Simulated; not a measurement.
# Simulated STM of 2H-VSSe, 2 layers, AA, part 4 of 4

What would an STM show on 2H-VSSe, 2 layers, AA at several biases?

Plane-wave DFT, LDA, built-in PAW (the session's first sound run).

So far, work function, upper face (eV): step 3 (band densities for the images, LDA) 5.96; step 5 (another functional: hamiltonian.xc = "pbe") 5.71.

**6. Varying the input**

This step: plane-wave DFT, LDA, built-in PAW; Tersoff-Hamann images.

A run with a changed input: it repeats the earlier run that gave the images with kpoints.mp_grid.grid from [24, 24, 1] to [5, 5, 1]; its output block differs too.

Input file input.yaml:

```yaml
crystal:
  lattice:
    - [3.1679913009, 0.0, 0.0]
    - [-1.5839956504, 2.7435609455, 0.0]
    - [0.0, 0.0, 26.4522789158]
  atoms:
    - { symbol: Se, position: [0.3333333333, 0.6666666667, 0.3213333727] }
    - { symbol: V, position: [0.0, 0.0, 0.3834903476], spin: 0.24 }
    - { symbol: S, position: [0.3333333333, 0.6666666667, 0.4357634579], spin: 0.01 }
    - { symbol: Se, position: [0.3333333333, 0.6666666667, 0.564225442] }
    - { symbol: V, position: [0.0, 0.0, 0.6259706149], spin: -0.27 }
    - { symbol: S, position: [0.3333333333, 0.6666666667, 0.6786666273], spin: -0.01 }
magnetization:
  spin_polarized: true
kpoints:
  mp_grid: { grid: [5, 5, 1] }
hamiltonian:
  xc: lda
scf:
  occupations: { method: fermi_dirac, width: 0.05 }
  convergence: { dr2_threshold: 1.0e-09 }
  n_extra_bands: 13
efield:
  axis: 3
  dipole_correction: true
  ramp_position: 0.97
  ramp_width: 0.06
output:
  band_densities: [{ e_range: [-2.0, 0] }, { e_range: [0, 2.0] }]
  write_potential: true
  write_density: true
  volumetric_format: npy
```

Command:

```console
> dft run input.yaml --threads 4 --pin off --max-ram 6144MiB --backend cpu --events-out ev --progress --plain --runs-dir out
```

Numbers of over 12 decimals in the logs are rounded to 6 here.

The program printed:

```text
[...]
Crystal: 6 atoms, lattice volume = 229.912 Å³
Basis set: ecut = 420 eV, 4469 PW (Γ)
Bands: 48, of which v1, the nominal top of the filled ones, is band 35 counted from 1 (34 counted from 0)
Symmetry: 6 space group operations
k-points: 5 of 25 (time reversal used)
[...]
Starting moments: Σ|m| = 0.53 μB on 4 of 6 sites
[...]
SCF iter   1: F=—  HF=-18231.694855 eV  |F-HF|=—  |Δ(HF+E_count)|=         —  Δρ=2.06e-2 (↑2.02e-2 ↓2.06e-2)  dr2=4.78e0  dr2_m=6.98e-2  M=0.000 μB ∫|m|=0.069 μB  β_m=0.30  ethr=3.10e-3  p=0.000 e·Å  D=6.79e-9 V/Å  ΔV_dip=-0.00 eV  dr2_dipole=1.72e-1  V_vac-E_F(+/−)=6.83/6.83 eV  ⟨swp⟩=10.1  Hψ=2373  notcnv=0  defer=3
[...]
spin=Collinear: Resta preconditioning applied to the charge; magnetization (m = ρ↑ − ρ↓) channel mixes plain (no charge-response kernel on spin).
SCF iter   2: F=—  HF=-18230.420783 eV  |F-HF|=—  |Δ(HF+E_count)|=    1.27e0  Δρ=1.12e-2 (↑1.12e-2 ↓9.65e-3)  dr2=6.32e0  dr2_m=1.94e-2  M=-0.264 μB ∫|m|=0.322 μB  β_m=0.35  ethr=3.10e-3  p=0.062 e·Å  D=4.91e-2 V/Å  ΔV_dip=-1.30 eV  dr2_dipole=2.59e0  V_vac-E_F(+/−)=6.06/7.36 eV  ⟨swp⟩=2.0  Hψ=759  notcnv=0  defer=40
[...]
SCF iter  15: F=-18231.417187 eV  HF=-18231.417187 eV  |F-HF|=1.09e-10  |Δ(HF+E_count)|=  1.02e-10  Δρ=9.28e-8 (↑7.34e-8 ↓9.28e-8)  dr2=1.06e-10  dr2_m=2.41e-13  M=-0.000 μB ∫|m|=0.000 μB  ethr=1.00e-12  p=-0.010 e·Å  D=-7.83e-3 V/Å  ΔV_dip=0.21 eV  dr2_dipole=6.53e-12  V_vac-E_F(+/−)=5.90/5.69 eV  ⟨swp⟩=1.0  Hψ=1000  notcnv=0
SCF 1 converged in 15 iterations: F = -18231.417187 eV  dr2 = 1.06e-10
[...]
WARN: the starting moments were not kept: the SCF closed with an absolute magnetisation of 1.8e-6 μB, where they sum to 0.53 μB in size (4 sites). That is at most 0.1 of that sum. Measured as dr2_m measures the in/out step, that magnetisation stands 1.1e-12 eV from none, at or under the dr2_threshold of 1.0e-9 eV: it is no larger than a step whose dr2_m would equal this threshold. The system may hold no moment; this  [...]
[...]
SCF converged after 15 iterations
Magnetization: -0.0000 μB (35.0000 up, 35.0000 down)
Absolute magnetization: 0.0000 μB (∫|ρ↑−ρ↓|, with the PAW one-centre terms)
[...]
Per-site moments (μB) at R_I (Å): [(1.289086733548672e-7, 1.014512), (-9.931767779129251e-7, 0.945819), (8.06770496187477e-8, 0.945819), (2.771072153138319e-8, 1.011514), (-1.8187382258719783e-7, 0.948609), (-7.065622649117308e-9, 0.948609)]
Free energy (F): -18231.417187 eV
[...]
Internal energy: -18231.380182 eV  (E = F + TS)
E sigma→0 (E₀):  -18231.398685 eV
Entropy (-TS):   -0.037005 eV (-6.168 meV/atom)
Fermi energy:    1.589481 eV
Dipole field:    D = -0.007836 V/Å  (p = -0.009957 e·Å, saw-weighted, corrected)
Work function:   Φ+ = 5.8968 eV   Φ− = 5.6895 eV
[...]
--- Band table (eV; the first three rows and the last of 10) ---
  k-point 0 ↑: bands = [... 31 lower, 0.9430, 0.9742, 0.9742, 1.9534, 2.3383, 4.4731, 4.4731, 4.5278, ... 9 higher]
  k-point 1 ↑: bands = [... 31 lower, 0.5699, 0.6245, 0.7395, 1.6753, 1.8191, 3.4025, 3.5643, 4.0428, ... 9 higher]
  k-point 2 ↑: bands = [... 31 lower, 0.4410, 0.7958, 0.8488, 1.1064, 1.2231, 3.3048, 3.3305, 3.4042, ... 9 higher]
  k-point 4 ↓: bands = [... 31 lower, -1.1205, -0.0852, 0.4589, 1.6912, 1.7496, 3.0959, 3.1114, 3.7975, ... 9 higher]
--- Band densities, each state counted as filled ---
  window                                       electrons  max residual (eV)  cut levels
  e_range: [-2, 0]                   4.360000 + 4.360000             1.6e-6           0
  e_range: [0, 2]                    3.920000 + 3.920000             3.7e-4           0
```

Wall time 12 s (4 threads of Intel Xeon Platinum 8259CL at 2.50GHz (Skylake/Cascade Lake), shared host); peak memory 0.72 GiB.

| quantity | this run | earlier run | difference |
| --- | --- | --- | --- |
| work function, upper face (eV) | 5.897 | 5.957 | -0.060 |
| work function, lower face (eV) | 5.689 | 5.739 | -0.050 |
| dipole along the normal (e·Å) | -0.009957 | -0.01044 | 4.8e-4 |
| total moment (μB) | -1.13e-6 | -0.1322 | 0.13 |
| decay constant at -2 V (Å⁻¹) | 1.501 | 1.492 | 0.0097 |
| corrugation at -2 V, setpoint from 3 Å (Å) | 0.5150 | 0.4973 | 0.018 |
| corrugation at -2 V, setpoint from 3 Å, polarised tip (Å) | 0.5150 | 0.4939 | 0.021 |
| decay constant at +2 V (Å⁻¹) | 1.212 | 1.224 | -0.012 |
| corrugation at +2 V, setpoint from 3 Å (Å) | 0.1807 | 0.1909 | -0.010 |

What moves beyond 0.01 in its unit (for the dipole 0.5 % and 5e-5 e·Å, for corrugations under 0.1 Å a tenth of their size): dipole along the normal (+0.000481 e·Å), total moment (+0.132 μB), work function, upper face (-0.0599 eV), work function, lower face (-0.0499 eV) and corrugation at -2 V, setpoint from 3 Å, polarised tip (+0.021 Å), among others.

The change shows in the results, which are not taken further.

**7. The same run with other settings**

Another changed input: it repeats the earlier run that gave the images with basis.xc_grid to 1 and kpoints.mp_grid.shift to [0.5, 0.5, 0.0]; its output block differs too.

input.yaml, as its differences from that of step 6:

```diff
@@ -15,3 +15,3 @@
 kpoints:
-  mp_grid: { grid: [5, 5, 1] }
+  mp_grid: { grid: [24, 24, 1], shift: [0.5, 0.5, 0.0] }
 hamiltonian:
@@ -32 +32,3 @@
   volumetric_format: npy
+basis:
+  xc_grid: 1
```

The program printed:

```text
Warning: crystal.symmetry: narrowed to the stabiliser of the k-point mesh — unitary ops 6 → 2; excluded 4 operations that carry a point of the 24×24×1 mesh (shift [0.5, 0.5, 0]) off the mesh (the run samples exactly the mesh kpoints.mp_grid names, as under crystal.symmetry.detect: false, and its converged state has the mesh's symmetry, not the crystal's; ε∞, the Born charges and the force constants of a linear response (`dielectric:` by the response, `phonons.method: dfpt`) are averaged over those of the crystal's operations that the state keeps within a tolerance, where `mesh_tensors`, `unaveraged_element` or `gamma_mean_max_change_ev_ang2` stands beside them; [rest of the remark cut]
[...]
Crystal: 6 atoms, lattice volume = 229.912 Å³
Basis set: ecut = 420 eV, 4469 PW (Γ)
Bands: 48, of which v1, the nominal top of the filled ones, is band 35 counted from 1 (34 counted from 0)
Symmetry: 2 space group operations
k-points: 156 of 576 (time reversal used)
[...]
Starting moments: Σ|m| = 0.53 μB on 4 of 6 sites
[...]
SCF iter   1: F=—  HF=-18231.693041 eV  |F-HF|=—  |Δ(HF+E_count)|=         —  Δρ=2.05e-2 (↑2.01e-2 ↓2.05e-2)  dr2=4.72e0  dr2_m=6.05e-2  M=-0.006 μB ∫|m|=0.108 μB  β_m=0.33  ethr=3.10e-3  p=0.000 e·Å  D=6.79e-9 V/Å  ΔV_dip=-0.00 eV  dr2_dipole=1.33e-1  V_vac-E_F(+/−)=6.91/6.91 eV  ⟨swp⟩=11.1  Hψ=77780  notcnv=0  defer=111
[...]
SCF iter  32: F=-18231.396345 eV  HF=-18231.396345 eV  |F-HF|=5.46e-11  |Δ(HF+E_count)|=  7.28e-12  Δρ=1.51e-8 (↑1.51e-8 ↓1.06e-8)  dr2=1.13e-12  dr2_m=1.92e-13  M=-0.131 μB ∫|m|=0.495 μB  ethr=1.00e-12  p=-0.010 e·Å  D=-8.22e-3 V/Å  ΔV_dip=0.22 eV  dr2_dipole=2.39e-14  V_vac-E_F(+/−)=5.96/5.74 eV  ⟨swp⟩=1.0  Hψ=31390  notcnv=0
SCF 1 converged in 32 iterations: F = -18231.396345 eV  dr2 = 1.13e-12
[...]
SCF converged after 32 iterations
[...]
Magnetization: -0.1308 μB (34.9346 up, 35.0654 down)
Absolute magnetization: 0.4949 μB (∫|ρ↑−ρ↓|, with the PAW one-centre terms)
[...]
Per-site moments (μB) at R_I (Å): [(-0.00186934, 1.014512), (0.122621, 0.945819), (0.00464027, 0.945819), (0.0038105, 1.011514), (-0.220253, 0.948609), (-0.00801123, 0.948609)]
Free energy (F): -18231.396345 eV
[...]
Internal energy: -18231.343958 eV  (E = F + TS)
E sigma→0 (E₀):  -18231.370151 eV
Entropy (-TS):   -0.052387 eV (-8.731 meV/atom)
Fermi energy:    1.538587 eV
Dipole field:    D = -0.008218 V/Å  (p = -0.010442 e·Å, saw-weighted, corrected)
Work function:   Φ+ = 5.9568 eV   Φ− = 5.7394 eV
[...]
--- Band table (eV; the first three rows and the last of 312) ---
  k-point 0 ↑: bands = [... 31 lower, 0.9182, 0.9736, 0.9834, 1.9927, 2.3432, 4.4040, 4.4731, 4.5047, ... 9 higher]
  k-point 1 ↑: bands = [... 31 lower, 0.8604, 0.8957, 0.9500, 1.9860, 2.2971, 4.2333, 4.3364, 4.4446, ... 9 higher]
  k-point 2 ↑: bands = [... 31 lower, 0.7515, 0.7913, 0.9073, 1.9514, 2.2017, 3.9712, 3.9969, 4.2614, ... 9 higher]
  k-point 155 ↓: bands = [... 31 lower, 0.4214, 0.8382, 0.9167, 1.0893, 1.3012, 3.1174, 3.2877, 3.4026, ... 9 higher]
--- Band densities, each state counted as filled ---
  window                                       electrons  max residual (eV)  cut levels
  e_range: [-2, 0]                   4.812500 + 4.996528             1.7e-6           0
  e_range: [0, 2]                    3.309028 + 3.336806             4.8e-4           0
```

Elapsed: 4.7 min, on 4 threads; peak memory 3.3 GiB.

This step gave:

```
energy at zero smearing        : -18231.3702 eV
total moment                   : -0.1308 μB
site moments                   : -0.001869, 0.1226, 0.004640, 0.003810, -0.2203, -0.008011 μB
work function, upper face      : 5.957 eV
work function, lower face      : 5.739 eV
dipole along the normal        : -0.01044 e·Å
decay constant at -2 V         : 1.489 Å⁻¹
decay constant at +2 V         : 1.222 Å⁻¹
step between the vacuum levels : 0.2174 eV
```

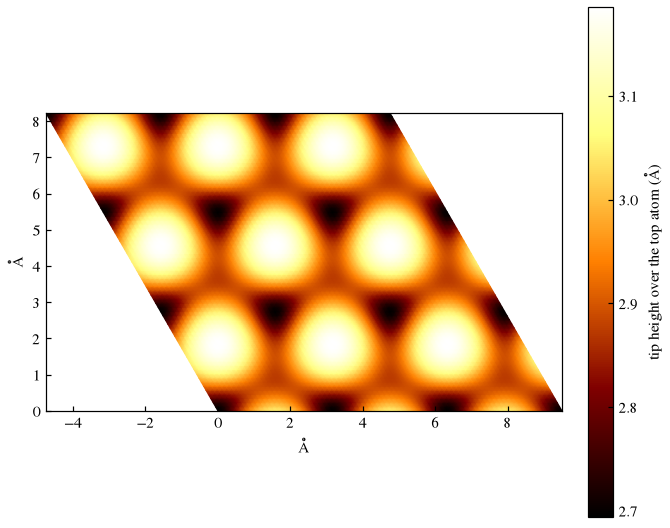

Tip height over the top atom over a1 and a2. Constant current at the density 1.097e-04 e/Å^3, sample bias -2 V. The cell is repeated, with its origin at the lower left corner.

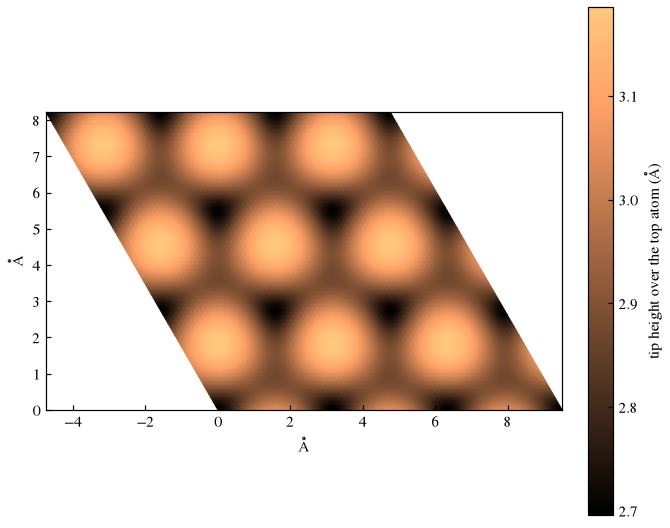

Tip height over the top atom over a1 and a2. Constant current at the density 1.080e-04 e/Å^3, sample bias -2 V, tip polarisation 0.4 along the up spin. The cell is repeated, with its origin at the lower left corner.

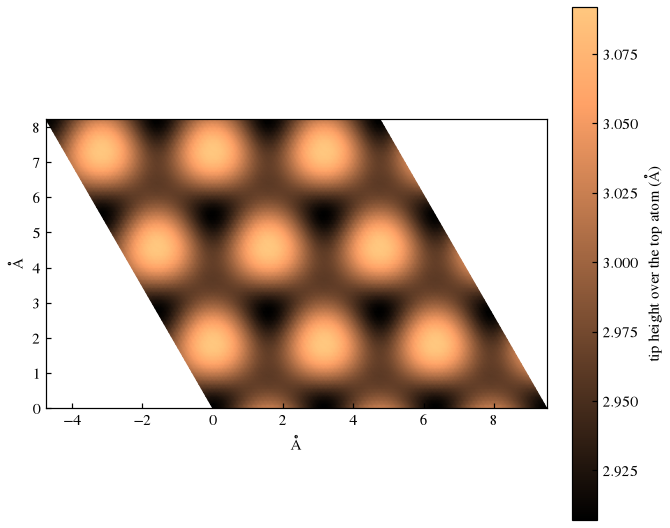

Tip height over the top atom over a1 and a2. Constant current at the density 1.318e-04 e/Å^3, sample bias +2 V. The cell is repeated, with its origin at the lower left corner.

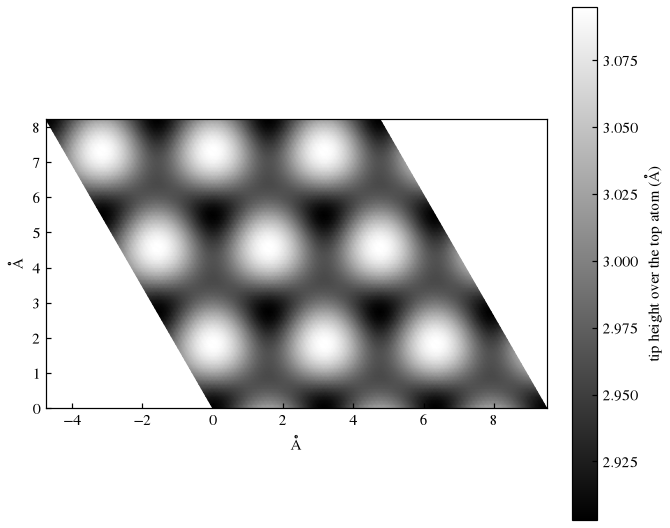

Tip height over the top atom over a1 and a2. Constant current at the density 1.320e-04 e/Å^3, sample bias +2 V, tip polarisation 0.4 along the up spin. The cell is repeated, with its origin at the lower left corner.

| quantity | this run | earlier run | difference |
| --- | --- | --- | --- |
| work function, upper face (eV) | 5.957 | 5.957 | 4.7e-5 |
| work function, lower face (eV) | 5.739 | 5.739 | -4.7e-5 |
| dipole along the normal (e·Å) | -0.01044 | -0.01044 | -4.5e-6 |
| total moment (μB) | -0.1308 | -0.1322 | 0.0014 |
| decay constant at -2 V (Å⁻¹) | 1.489 | 1.492 | -0.0027 |
| corrugation at -2 V, setpoint from 3 Å (Å) | 0.4953 | 0.4973 | -0.0020 |
| corrugation at -2 V, setpoint from 3 Å, polarised tip (Å) | 0.4933 | 0.4939 | -6.4e-4 |
| decay constant at +2 V (Å⁻¹) | 1.222 | 1.224 | -0.0024 |
| corrugation at +2 V, setpoint from 3 Å (Å) | 0.1869 | 0.1909 | -0.0040 |

Nothing in the table moves by 0.01 in its unit (for the dipole 0.5 % and 5e-5 e·Å).

**8. Results**

| Item | Value |
| --- | --- |
| work function | 5.96 eV |
| filled states, sample bias -0.8 V, setpoint the mean density at 3 Å | corrugation 0.48 Å, highest over S |
| filled states, sample bias -0.8 V, setpoint the mean density at 4.5 Å | corrugation 0.15 Å, highest over S |
| filled states, sample bias -2 V, setpoint the mean density at 3 Å | corrugation 0.50 Å, highest over S |
| filled states, sample bias -2 V, setpoint the mean density at 4.5 Å | corrugation 0.17 Å, highest over S |
| filled states, sample bias -3 V, setpoint the mean density at 3 Å | corrugation 0.37 Å, highest over S |
| filled states, sample bias -3 V, setpoint the mean density at 4.5 Å | corrugation 0.14 Å, highest over S |
| empty states, sample bias +0.8 V, setpoint the mean density at 3 Å | corrugation 0.21 Å, highest over S |
| empty states, sample bias +0.8 V, setpoint the mean density at 4.5 Å | corrugation 0.039 Å, highest over S |
| empty states, sample bias +2 V, setpoint the mean density at 3 Å | corrugation 0.19 Å, highest over S |
| empty states, sample bias +2 V, setpoint the mean density at 4.5 Å | corrugation 0.039 Å, highest over S |
| empty states, sample bias +3 V, setpoint the mean density at 3 Å | corrugation 0.084 Å, highest over S |
| empty states, sample bias +3 V, setpoint the mean density at 4.5 Å | corrugation 0.019 Å, highest 1.8 Å off the nearest upper atom (S) |

The bright spots lie over S in the filled states and over S or, by bias and height, over a site between the upper atoms in the empty states, with corrugations from 0.019 to 0.50 Å. Between 3 and 5 Å the density falls as exp(−2κz) with κ from 1.10 to 1.50 Å⁻¹, so the current drops by a factor of 9.0 to 20 per ångström. The Tersoff-Hamann model takes an s-wave tip and leaves out forces between tip and sample. The magnetic order is the one reached from the typed start; other orders were not compared. Spin-orbit coupling is left out.

[Logs are printed without paths, hosts, clocks, repeated set-up lines and the standing remarks that a program may print on its own settings, such as how far it seeks lower states.]

[Hosts, paths, dates, database ids (printed as entryN), source tags and the programs' standing remarks are cut or masked in the printed files.]
